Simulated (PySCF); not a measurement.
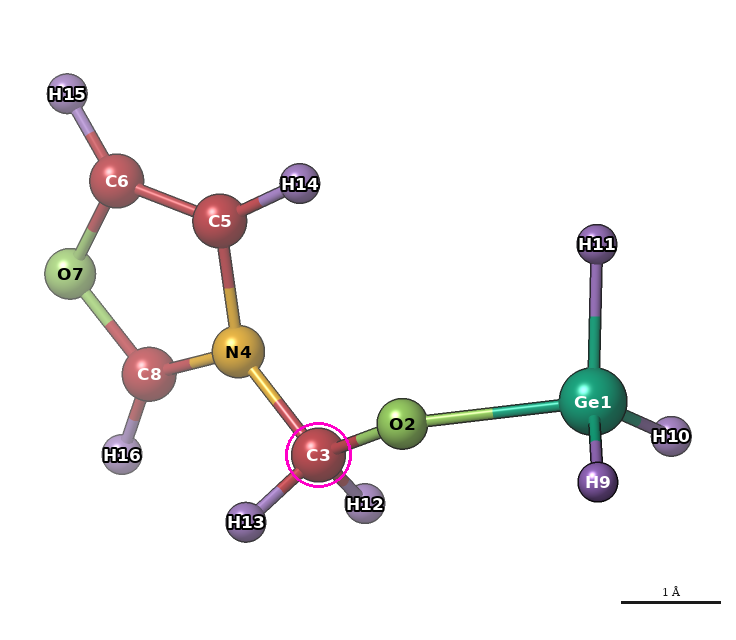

Orthographic view. Distant atoms are faded towards the background colour. The species has charge +1 and is a spin singlet. Geometry: a frame of a GFN2-xTB molecular-dynamics simulation, not a minimum.

Name the neighbours of the circled atom.

Answer. The circled atom is C3; it is bonded to O2, N4, H12, H13.

Which atom is farthest from the viewer?

Answer. H16, 2.0 Å behind the mean position.

Of O2 and C3, which is nearer the viewer?

Answer. O2; the bond to C3 points away from the viewer, so it looks shorter than its 1.32 Å.

What is the shortest path along bonds from the circled atom to C6?

Answer. C3–N4–C5–C6, 3 bonds; through space the two are 3.58 Å apart.

Timing: the PBE0/pcSseg-1 NMR shielding run behind this (16 atoms in its input) took 79 s of wall time on one thread (processor not recorded).
